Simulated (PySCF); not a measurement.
**C2H2F3I (1,1,1-trifluoro-2-iodoethane): levels of theory compared**

Wanted: a comparison of 6 runs (BLYP/def2-SVP, M06-L/def2-SVP, PBE/def2-SVP, TPSS/def2-SVP, revPBE/def2-SVP, CCSD(T)/def2-SVP) of C2H2F3I (1,1,1-trifluoro-2-iodoethane). Input form: a Python script.

Program for the calculation: PySCF 2.14.0.

### Step 1. Starting point

C2H2F3I: 8 atoms, total charge 0, spin state singlet. As SMILES, `FC(F)(F)CI`. The C5–H8 distance was set to 1.958 Å, away from the relaxed value. At this shape a bond of the SMILES string is far longer than usual.

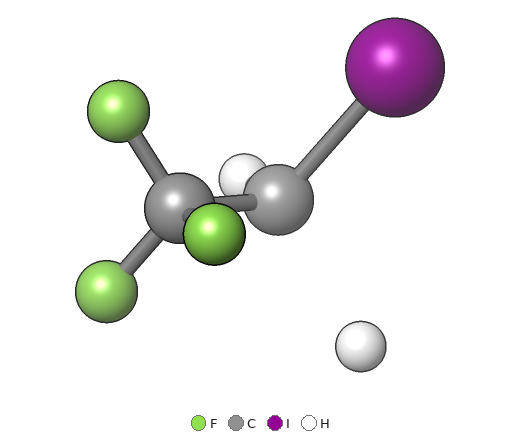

The structure, seen from a chosen angle (fluorine green, carbon grey, iodine purple, hydrogen white).

### Step 2. The energy at BLYP/def2-SVP (core potential) (run 1)

Input file calc.py:

```python
from pyscf import gto, dft

mol = gto.M(
    atom='''
F     -1.227269    -1.224451     1.844963
C     -0.358369    -0.851321     0.902163
F      0.812451    -0.633641     1.506613
F     -0.184109    -1.914101     0.097393
C     -0.835709     0.336809     0.100853
I     -1.116179     2.030079     1.369753
H     -1.787029     0.091919    -0.367497
H      0.509890     0.781430    -1.250380
''',
    verbose=3,
    ecp={'I': 'def2-svp'},
    charge=0,
    max_memory=1860,
    basis='def2-svp',
)

mf = dft.RKS(mol)
mf.xc = 'blyp'
mf.conv_tol = 1e-10
mf.grids.level = 5
mf.kernel()
if not mf.converged:
    mf = mf.newton().run(mf.mo_coeff, mf.mo_occ)

e_final = mf.e_tot
print('E = %.10f Eh' % e_final)
```

The run is started by

```sh
$ OMP_NUM_THREADS=1 python calc.py
```

What it wrote:

```text
converged SCF energy = -674.129822904931
E = -674.1298229049 Eh
```

It took 29 s on 1 thread of Intel Xeon Platinum 8375C at 2.90GHz (Ice Lake), shared host; peak memory 0.57 GiB.

### Step 3. A single-point energy at M06-L/def2-SVP (core potential) (run 2)

Input file job.py:

```python
from pyscf import gto, dft

molecule = gto.M(
    atom='''
F       -1.227269      -1.224451       1.844963
C       -0.358369      -0.851321       0.902163
F        0.812451      -0.633641       1.506613
F       -0.184109      -1.914101       0.097393
C       -0.835709       0.336809       0.100853
I       -1.116179       2.030079       1.369753
H       -1.787029       0.091919      -0.367497
H        0.509890       0.781430      -1.250380
''',
    basis='def2-svp',
    max_memory=1860,
    verbose=3,
    ecp={'I': 'def2-svp'},
    charge=0,
)

mf = dft.RKS(molecule)
mf.xc = 'm06-l'
mf.grids.level = 5
mf.conv_tol = 1e-10
mf.kernel()
if not mf.converged:
    mf = mf.newton().run(mf.mo_coeff, mf.mo_occ)

etot = mf.e_tot
print('Final energy', etot)
```

The run is started by

```sh
$ OMP_NUM_THREADS=1 python job.py
```

What it wrote:

```text
converged SCF energy = -674.357449231278
Final energy -674.3574492312775
```

It took 53 s on 1 thread of Intel Xeon Platinum 8375C at 2.90GHz (Ice Lake), shared host; peak memory 0.59 GiB.

Run 3 isn't shown in full; the table further down has it.

### Step 4. A single-point energy at TPSS/def2-SVP (core potential) (run 4)

Input file run.py:

```python
from pyscf import gto, dft

mol = gto.Mole()
mol.atom = [
    ('F', (-1.227269, -1.224451, 1.844963)),
    ('C', (-0.358369, -0.851321, 0.902163)),
    ('F', (0.812451, -0.633641, 1.506613)),
    ('F', (-0.184109, -1.914101, 0.097393)),
    ('C', (-0.835709, 0.336809, 0.100853)),
    ('I', (-1.116179, 2.030079, 1.369753)),
    ('H', (-1.787029, 0.091919, -0.367497)),
    ('H', (0.509890, 0.781430, -1.250380)),
]
mol.ecp = {'I': 'def2-svp'}
mol.charge = 0
mol.max_memory = 1860
mol.basis = 'def2-svp'
mol.verbose = 3
mol.build()

myscf = dft.RKS(mol, xc='tpss')
myscf.grids.level = 5
myscf.conv_tol = 1e-10
myscf.kernel()
if not myscf.converged:
    myscf = myscf.newton().run(myscf.mo_coeff, myscf.mo_occ)

energy = myscf.e_tot
print('Final energy', energy)
```

The run is started by

```sh
$ OMP_NUM_THREADS=1 python run.py
```

What it wrote:

```text
converged SCF energy = -674.163356426365
Final energy -674.1633564263645
```

Wall time 53 s (1 thread of Intel Xeon Platinum 8375C at 2.90GHz (Ice Lake), shared host); peak memory 0.58 GiB.

Run 5 isn't shown in full; the table further down has it.

### Step 5. A single-point energy at CCSD(T)/def2-SVP (core potential) (run 6)

Input file run.py:

```python
from pyscf import gto, cc

mol = gto.Mole()
mol.atom = '''
F       -1.227269      -1.224451       1.844963
C       -0.358369      -0.851321       0.902163
F        0.812451      -0.633641       1.506613
F       -0.184109      -1.914101       0.097393
C       -0.835709       0.336809       0.100853
I       -1.116179       2.030079       1.369753
H       -1.787029       0.091919      -0.367497
H        0.509890       0.781430      -1.250380
'''
mol.max_memory = 1860
mol.basis = 'def2-svp'
mol.charge = 0
mol.ecp = {'I': 'def2-svp'}
mol.verbose = 3
mol.build()

calc0 = mol.RHF()
calc0.conv_tol = 1e-10
calc0.kernel()
if not calc0.converged:
    calc0 = calc0.newton().run(calc0.mo_coeff, calc0.mo_occ)

mycc = cc.CCSD(calc0, frozen=9)
mycc.kernel()
e_t = mycc.ccsd_t()
e_final = mycc.e_tot + e_t
print('Final energy', e_final)
```

The run is started by

```sh
$ OMP_NUM_THREADS=1 python run.py
```

What it wrote:

```text
converged SCF energy = -671.425940074915
E(CCSD) = -672.4172416870155  E_corr = -0.9913016121004844
CCSD(T) correction = -0.0265291720820318
Final energy -672.4437708590975
```

Run time: 1.7 min. Hardware: 1 thread of Intel Xeon Platinum 8375C at 2.90GHz (Ice Lake), shared host; peak memory 0.98 GiB.

### Step 6. All runs side by side

| run | level | integration grid | frozen core orbitals | energy (Eh) | dipole moment (D) of the reference | HOMO energy (eV) | LUMO energy (eV) | wall time |
| --- | --- | --- | --- | --- | --- | --- | --- | --- |
| 1 | BLYP/def2-SVP (core potential) | 5 | – | -674.129823 | 1.45 | -6.33 | -3.65 | 29 s |
| 2 | M06-L/def2-SVP (core potential) | 5 | – | -674.357449 | 1.65 | -6.67 | -3.67 | 53 s |
| 3 | PBE/def2-SVP (core potential) | 5 | – | -673.858736 | 1.44 | -6.51 | -3.77 | 28 s |
| 4 | TPSS/def2-SVP (core potential) | 5 | – | -674.163356 | 1.48 | -6.66 | -3.73 | 53 s |
| 5 | revPBE/def2-SVP (core potential) | 5 | – | -674.163594 | 1.41 | -6.48 | -3.73 | 35 s |
| 6 | CCSD(T)/def2-SVP (core potential) | – | 9 | -672.443771 | 2.04 | -10.11 | 0.40 | 1.7 min |

### Step 7. Outcome

```
                                          quantity          value
                               run 6: total energy  -672.44377 Eh
       run 6: dipole moment (Hartree–Fock density)         2.04 D
        run 6: HOMO energy (Hartree–Fock orbitals)      -10.11 eV
        run 6: LUMO energy (Hartree–Fock orbitals)        0.40 eV
      run 6: HOMO–LUMO gap (Hartree–Fock orbitals)       10.51 eV
run 6: correlation energy (9 core orbitals frozen)    -1017.8 mEh
                             run 6: (T) correction     -26.53 mEh
                              run 6: T1 diagnostic          0.011
```

**Reading.** Over runs 1, 2, 3, 4, 5 the dipole moment (its size) runs from 1.41 D (revPBE/def2-SVP) to 1.65 D (M06-L/def2-SVP). Over runs 1, 2, 3, 4, 5 the HOMO–LUMO gap runs from 2.68 eV (BLYP/def2-SVP) to 3.01 eV (M06-L/def2-SVP). Totals of different functionals can't be ranked against each other. In runs 1, 2, 3, 4, 5, 6 a closed-shell determinant meets a far-stretched bond, which it describes badly. All runs together took 5 min, the longest 1.7 min.
